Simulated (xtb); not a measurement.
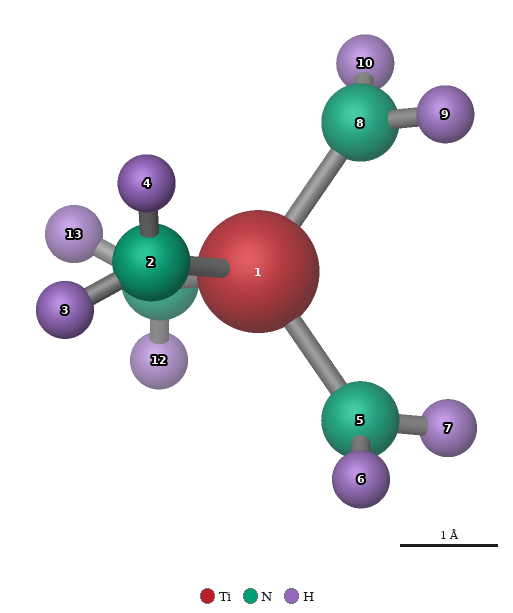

The input geometry (ball-and-stick view, seen on its broad side; atoms are numbered from 1 in the order of the input). Sticks mark near contacts. Bond lengths as drawn: H–N 1.02 Å and N–Ti 1.87 Å.

Run report: TiN4H8, geometry relaxation (part 1 of 4)

System: TiN4H8 (Ti(NH2)4), SMILES [NH2][Ti]([NH2])([NH2])[NH2].
Method: GFN2-xTB, GBSA solvent dmso (xtb 6.7.1).

The geometry was optimised with GFN2-xTB.

## The input (coord)
```
$coord
     -0.000264561657      0.000585815099     -0.000113383567  ti
      0.171246981414     -0.011905274585      3.532748503682  n
      0.298236576988     -1.643343632497      4.559039864705  h
     -0.659608903801      1.328553054657      4.642168916927  h
      3.287518744489     -0.163895946789     -1.294556881675  n
      4.868444723090     -0.098492525615     -0.192600886622  h
      3.747667055835      0.518219595156     -3.042175601729  h
     -1.632969036073      2.959518981038     -1.044602807171  n
     -0.698121522220      4.634402142555     -1.272333702449  h
     -3.169354169916      2.969780193894     -2.209713449309  h
     -1.827157292639     -2.782999663736     -1.194854931340  n
     -1.037969868473     -4.202920976519     -2.233694073830  h
     -3.347744316081     -3.507463968134     -0.249273773099  h
$end
```

## File xcontrol
```
$gbsa
   gbsagrid=extreme
$end
```

Run on 1 thread of Intel Xeon @ 2.70GHz, 189 GiB of memory available, shared host.

Run as:
```bash
xtb coord -I xcontrol --chrg 0 --opt --gbsa dmso | tee xtb.out
```

## Output
```
* xtb version 6.7.1
   ID    Z sym.   atoms
    1   22 ti     1
    2    7 n      2, 5, 8, 11
    3    1 h      3, 4, 6, 7, 9, 10, 12, 13

           -------------------------------------------------
          |                Calculation Setup                |
           -------------------------------------------------

          program call               : xtb coord -I xcontrol --chrg 0 --opt --gbsa dmso
          coordinate file            : coord
          omp threads                :                     1

           -------------------------------------------------
          |                 G F N 2 - x T B                 |
           -------------------------------------------------

      * Hamiltonian:
        H0-scaling (s, p, d)           1.850000    2.230000    2.230000
        zeta-weighting                 0.500000
      * Dispersion:
        s8                             2.700000
        a1                             0.520000
        a2                             5.000000
        s9                             5.000000
      * Repulsion:
        kExp                           1.500000    1.000000
        rExp                           1.000000
      * Coulomb:
        alpha                          2.000000
        third order                    shell-resolved
        anisotropic                    true
        a3                             3.000000
        a5                             4.000000
        cn-shift                       1.200000
        cn-exp                         4.000000
        max-rad                        5.000000

      * Solvation model:               GBSA
        Solvent                        dmso
        Parameter file                 internal GFN2-xTB/GBSA
        Dielectric constant                4.6680E+01
        Reference state                gsolv [1 M gas/solution]
        Free energy shift                  5.1617E-03 Eh       3.2390E+00 kcal/mol
        Temperature                        2.9815E+02 K
        Density                            1.1000E+00 kg/L
        Solvent mass                       7.8130E+01 g/mol
        Interaction kernel             Still
        Born radius scaling (c1)           1.6395E+00
        Born radii integrator          GBOBC
        Born offset                        2.2292E-03 a0       4.2127E-03 AA
        H-bond correction              true
        Ion screening                  false
        Surface tension                    1.0000E-05 Eh       1.5569E+01 dyn/cm
        Grid points                              5810 per atom

          ...................................................
          :                      SETUP                      :
          :.................................................:
          :  # basis functions                  34          :
          :  # atomic orbitals                  33          :
          :  # shells                           19          :
          :  # electrons                        32          :
          :  max. iterations                   250          :
          :  Hamiltonian                  GFN2-xTB          :
          :  restarted?                      false          :
          :  GBSA solvation                   true          :
          :  PC potential                    false          :
          :  electronic temp.          300.0000000     K    :
          :  accuracy                    1.0000000          :
          :  -> integral cutoff          0.2500000E+02      :
          :  -> integral neglect         0.1000000E-07      :
          :  -> SCF convergence          0.1000000E-05 Eh   :
          :  -> wf. convergence          0.1000000E-03 e    :
          :  Broyden damping             0.4000000          :
          :  net charge                          0          :
          :  unpaired electrons                  0          :
          ...................................................

 iter      E             dE          RMSdq      gap      omega  full diag
   1    -16.7125339 -0.167125E+02  0.129E+01    1.04       0.0  T
   2    -17.2906896 -0.578156E+00  0.767E+00    4.88       1.0  T
   3    -17.4824084 -0.191719E+00  0.480E+00    4.01       1.0  T
   4    -17.5474388 -0.650304E-01  0.190E+00    3.18       1.0  T
   5    -17.5479372 -0.498407E-03  0.879E-01    2.61       1.0  T
   6    -17.5510180 -0.308077E-02  0.306E-01    2.76       1.0  T
   7    -17.5515185 -0.500518E-03  0.133E-01    2.88       1.0  T
   8    -17.5514715  0.470415E-04  0.172E-01    2.80       1.0  T
   9    -17.5516098 -0.138348E-03  0.285E-02    2.86       1.0  T
  10    -17.5516132 -0.340082E-05  0.135E-02    2.85       2.0  T
  11    -17.5516142 -0.975760E-06  0.776E-04    2.85      35.7  T
  12    -17.5516142 -0.292774E-08  0.120E-04    2.85     231.2  T

   *** convergence criteria satisfied after 12 iterations ***

         #    Occupation            Energy/Eh            Energy/eV
      -------------------------------------------------------------
         1        2.0000           -0.6157576             -16.7556
       ...           ...                  ...                  ...
        10        2.0000           -0.3851654             -10.4809
        11        2.0000           -0.3851490             -10.4804
        12        2.0000           -0.3796501             -10.3308
        13        2.0000           -0.3430800              -9.3357
        14        2.0000           -0.3359340              -9.1412
        15        2.0000           -0.3358436              -9.1388
        16        2.0000           -0.3357862              -9.1372 (HOMO)
        17                         -0.2311198              -6.2891 (LUMO)
        18                         -0.2266906              -6.1686
        19                         -0.1802396              -4.9046
        20                         -0.1801861              -4.9031
        21                         -0.1739966              -4.7347
       ...                                ...                  ...
        33                          0.9513180              25.8867
      -------------------------------------------------------------
                  HL-Gap            0.1046664 Eh            2.8481 eV
             Fermi-level           -0.2834530 Eh           -7.7131 eV

 SCC (total)                   0 d,  0 h,  0 min,  0.015 sec
 SCC setup                      ...        0 min,  0.004 sec ( 26.387%)
 Dispersion                     ...        0 min,  0.000 sec (  0.577%)
 classical contributions        ...        0 min,  0.000 sec (  0.213%)
 integral evaluation            ...        0 min,  0.002 sec ( 14.015%)
 iterations                     ...        0 min,  0.006 sec ( 37.193%)
 molecular gradient             ...        0 min,  0.003 sec ( 20.447%)
 printout                       ...        0 min,  0.000 sec (  1.046%)

         :::::::::::::::::::::::::::::::::::::::::::::::::::::
         ::                     SUMMARY                     ::
         :::::::::::::::::::::::::::::::::::::::::::::::::::::
         :: total energy             -17.367662931383 Eh    ::
         :: total w/o Gsasa/hb       -17.350458973901 Eh    ::
         :: gradient norm              0.004873018536 Eh/a0 ::
         :: HOMO-LUMO gap              2.848117942113 eV    ::
         ::.................................................::
         :: SCC energy               -17.551582127542 Eh    ::
         :: -> isotropic ES            0.097871138908 Eh    ::
         :: -> anisotropic ES          0.012753837421 Eh    ::
         :: -> anisotropic XC          0.007914113802 Eh    ::
         :: -> dispersion             -0.006430469529 Eh    ::
         :: -> Gsolv                  -0.018665090713 Eh    ::
         ::    -> Gelec               -0.001461133230 Eh    ::
         ::    -> Gsasa               -0.009311423574 Eh    ::
         ::    -> Ghb                 -0.013054272055 Eh    ::
         ::    -> Gshift               0.005161738145 Eh    ::
         :: repulsion energy           0.183919196159 Eh    ::
         :: add. restraining           0.000000000000 Eh    ::
         :: total charge               0.000000000000 e     ::
         :::::::::::::::::::::::::::::::::::::::::::::::::::::

      -----------------------------------------------------------
     |                   =====================                   |
     |                        A N C O P T                        |
     |                   =====================                   |
     |               Approximate Normal Coordinate               |
     |                Rational Function Optimizer                |
      -----------------------------------------------------------
      -----------------------------------------------------------
     |                   =====================                   |
     |                        A N C O P T                        |
     |                   =====================                   |
     |               Approximate Normal Coordinate               |
     |                Rational Function Optimizer                |
      -----------------------------------------------------------

          ...................................................
          :                      SETUP                      :
          :.................................................:
          :   optimization level            normal          :
          :   max. optcycles                   200          :
          :   ANC micro-cycles                  20          :
          :   degrees of freedom                33          :
          :.................................................:
          :   RF solver                   davidson          :
          :   write xtbopt.log                true          :
          :   linear?                        false          :
          :   energy convergence         0.5000000E-05 Eh   :
          :   grad. convergence          0.1000000E-02 Eh/α :
          :   maxmium RF displ.          1.0000000          :
          :   Hlow (freq-cutoff)         0.1000000E-01      :
          :   Hmax (freq-cutoff)         5.0000000          :
          :   S6 in model hess.         20.0000000          :
          ...................................................

generating ANC from exact Hessian ...
Using Lindh-Hessian (1995)
 Shifting diagonal of input Hessian by    6.5437028449359296E-003
 Lowest  eigenvalues of input Hessian
    0.000000    0.000000    0.000000    0.000000    0.000000    0.000000
    0.010000    0.010057    0.012019    0.013099    0.013101    0.013884
    0.014549    0.014864    0.014865    0.048908    0.054602    0.054605
 Highest eigenvalues
    1.255455    1.259156    1.268798    1.283647    1.296470    1.296645

........................................................................
.............................. CYCLE    1 ..............................
........................................................................

 iter      E             dE          RMSdq      gap      omega  full diag
   1    -17.5516142 -0.175516E+02  0.104E-04    2.85       0.0  T
   2    -17.5516142 -0.404370E-10  0.371E-05    2.85     747.0  T
   3    -17.5516142 -0.150138E-10  0.140E-05    2.85    1987.0  T
     SCC iter.                  ...        0 min,  0.002 sec
     gradient                   ...        0 min,  0.003 sec
 * total energy  :   -17.3676629 Eh     change       -0.6146195E-10 Eh
   gradient norm :     0.0048725 Eh/α   predicted     0.0000000E+00 (-100.00%)
   displ. norm   :     0.0272629 α      lambda       -0.3614975E-04
   maximum displ.:     0.0240777 α      in ANC's #6, #10, #26, ...

........................................................................
.............................. CYCLE    2 ..............................
........................................................................

 iter      E             dE          RMSdq      gap      omega  full diag
   1    -17.5528145 -0.175528E+02  0.247E-02    2.84       0.0  T
   2    -17.5528146 -0.115323E-06  0.134E-02    2.85       2.1  T
   3    -17.5528146  0.465438E-07  0.370E-03    2.84       7.5  T
   4    -17.5528146 -0.787719E-07  0.104E-03    2.85      26.7  T
   5    -17.5528146 -0.303505E-09  0.123E-04    2.85     225.2  T
   6    -17.5528146 -0.178275E-10  0.278E-05    2.85     998.8  T
     SCC iter.                  ...        0 min,  0.004 sec
     gradient                   ...        0 min,  0.004 sec
 * total energy  :   -17.3676914 Eh     change       -0.2842104E-04 Eh
   gradient norm :     0.0020305 Eh/α   predicted    -0.1808864E-04 ( -36.35%)
   displ. norm   :     0.0692615 α      lambda       -0.4284630E-04
   maximum displ.:     0.0645818 α      in ANC's #6, #10, #1, ...

........................................................................
.............................. CYCLE    3 ..............................
........................................................................

 iter      E             dE          RMSdq      gap      omega  full diag
   1    -17.5539864 -0.175540E+02  0.441E-02    2.83       0.0  T
   2    -17.5539868 -0.372564E-06  0.257E-02    2.84       1.1  T
   3    -17.5539865  0.274153E-06  0.827E-03    2.83       3.4  T
   4    -17.5539869 -0.402846E-06  0.131E-03    2.84      21.1  T
   5    -17.5539869 -0.132878E-08  0.200E-04    2.84     139.0  T
   6    -17.5539869 -0.215721E-10  0.336E-05    2.84     825.3  T
     SCC iter.                  ...        0 min,  0.004 sec
     gradient                   ...        0 min,  0.003 sec
 * total energy  :   -17.3677202 Eh     change       -0.2888235E-04 Eh
   gradient norm :     0.0015374 Eh/α   predicted    -0.2152531E-04 ( -25.47%)
   displ. norm   :     0.0902216 α      lambda       -0.1958679E-04
   maximum displ.:     0.0833823 α      in ANC's #6, #1, #10, ...

........................................................................
.............................. CYCLE    4 ..............................
........................................................................

 iter      E             dE          RMSdq      gap      omega  full diag
   1    -17.5539540 -0.175540E+02  0.494E-02    2.82       0.0  T
   2    -17.5539544 -0.364535E-06  0.290E-02    2.82       1.0  T
   3    -17.5539541  0.253047E-06  0.897E-03    2.82       3.1  T
   4    -17.5539545 -0.393973E-06  0.211E-03    2.82      13.1  T
   5    -17.5539545 -0.233224E-08  0.200E-04    2.82     138.9  T
   6    -17.5539545 -0.234017E-10  0.364E-05    2.82     762.1  T
     SCC iter.                  ...        0 min,  0.003 sec
     gradient                   ...        0 min,  0.003 sec
 * total energy  :   -17.3677454 Eh     change       -0.2520956E-04 Eh
   gradient norm :     0.0022330 Eh/α   predicted    -0.9827524E-05 ( -61.02%)
   displ. norm   :     0.0573976 α      lambda       -0.2140385E-04
   maximum displ.:     0.0482278 α      in ANC's #6, #1, #10, ...

........................................................................
.............................. CYCLE    5 ..............................
........................................................................

 iter      E             dE          RMSdq      gap      omega  full diag
   1    -17.5534231 -0.175534E+02  0.364E-02    2.81       0.0  T
   2    -17.5534233 -0.186293E-06  0.191E-02    2.81       1.5  T
   3    -17.5534233  0.386991E-08  0.562E-03    2.81       4.9  T
   4    -17.5534233 -0.494786E-07  0.290E-03    2.81       9.6  T
   5    -17.5534233 -0.133581E-07  0.222E-04    2.81     125.2  T
   6    -17.5534233 -0.726352E-10  0.427E-05    2.81     649.7  T
     SCC iter.                  ...        0 min,  0.005 sec
     gradient                   ...        0 min,  0.004 sec
 * total energy  :   -17.3677656 Eh     change       -0.2014048E-04 Eh
   gradient norm :     0.0015667 Eh/α   predicted    -0.1073827E-04 ( -46.68%)
   displ. norm   :     0.1460939 α      lambda       -0.3563014E-04
   maximum displ.:     0.1187006 α      in ANC's #6, #1, #10, ...

........................................................................
.............................. CYCLE    6 ..............................
........................................................................
```

The xtb run behind this (13 atoms in its input) needed 0.34 s of wall time on one thread of Intel Xeon at 2.7 GHz. The machine was shared with other jobs, which can slow a run.
